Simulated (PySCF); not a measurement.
# C$_{4}$H$_{12}$BNO: what the fields show

The calculation's input:

```
{"job": {"kind": "uv", "xc": "CAM-B3LYP", "basis": "def2-SVPD", "nstates": 8, "ntriplets": 3}, "charge": 0, "multiplicity": 1}
C      2.280216    -0.231754     0.219369
O      1.348095     0.629115    -0.395852
C     -0.020991     0.410667    -0.146668
C     -0.734252     1.698631    -0.535008
C     -0.511073    -0.166810     1.176612
B     -1.426298    -1.220917     0.318011
N     -0.546117    -0.710353    -0.996241
H      2.412177     0.011374     1.278054
H      2.000309    -1.286163     0.128378
H      3.222382    -0.064977    -0.301831
H     -0.455533     1.990039    -1.546030
H     -1.808390     1.557198    -0.469104
H     -0.436638     2.492155     0.144283
H     -0.990095     0.583765     1.800201
H      0.287679    -0.616254     1.760060
H     -2.558795    -0.911885     0.155817
H     -1.242098    -2.378909     0.494859
H      0.190612    -1.361734    -1.248159
H     -1.020994    -0.413937    -1.844213
```

Launched as:

```sh
OMP_NUM_THREADS=1 python probes_run.py task.json out
```

Geometry: GFN2-xTB.

These are results of CAM-B3LYP/def2-SVPD, SCF density, gas phase in PySCF, not measurements.

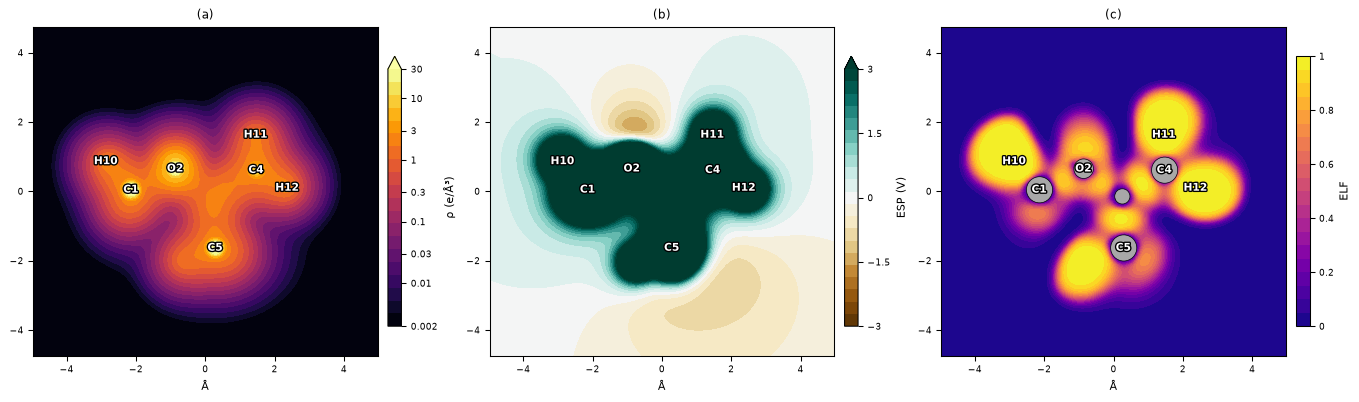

Figure 1. (a) total electron density; (b) molecular electrostatic potential; (c) electron localisation function on the plane of atoms O2, C1 and H10. Grey discs cover the atomic cores in the ELF map.

> What does the map show?

The plane passes through C, O and H nuclei. C–O (1.41 Å): ρ at the midpoint is about 2.1 e/Å³, with its minimum of 1.7 e/Å³ about 0.5 Å from C; the ELF peaks at about 0.90 between the atoms; a polar covalent bond. C–H (1.09 Å): ρ at the midpoint is about 2 e/Å³; the ELF climbs to about 1 towards the hydrogen, as it does in any bond to H; an ordinary covalent bond to hydrogen. The ELF also peaks beside O2, away from the bonds: lone-pair regions. In this plane, outside the dense part of the molecule, the potential is most negative (−1.5 V) near O2.

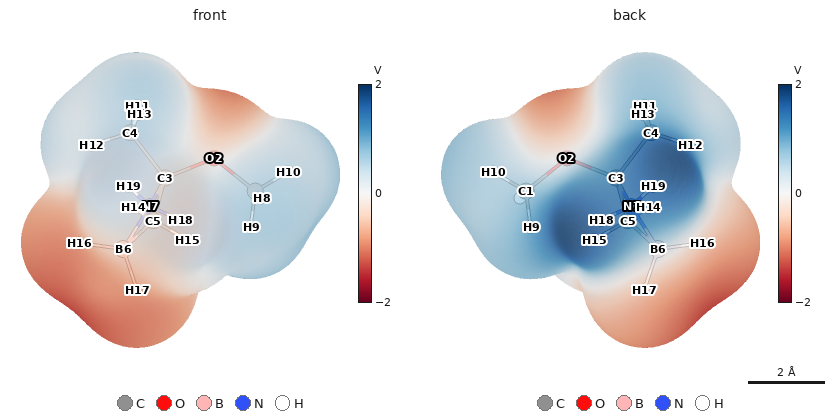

Figure 2. The molecular electrostatic potential painted on the density surface at 0.001 e/bohr³, seen from the front and from behind; the colour scale runs from red (negative) to blue (positive).

> Describe the electrostatic potential map.

The most negative region (about −1.3 V) lies over H17, the most positive (about +1.9 V) over H18 and H19.

The TDDFT CAM-B3LYP/def2-SVPD run behind this (19 atoms in its input) took 2 min on one thread of Arm Neoverse N1, with a peak memory of 1 GiB. The host was shared with other jobs.
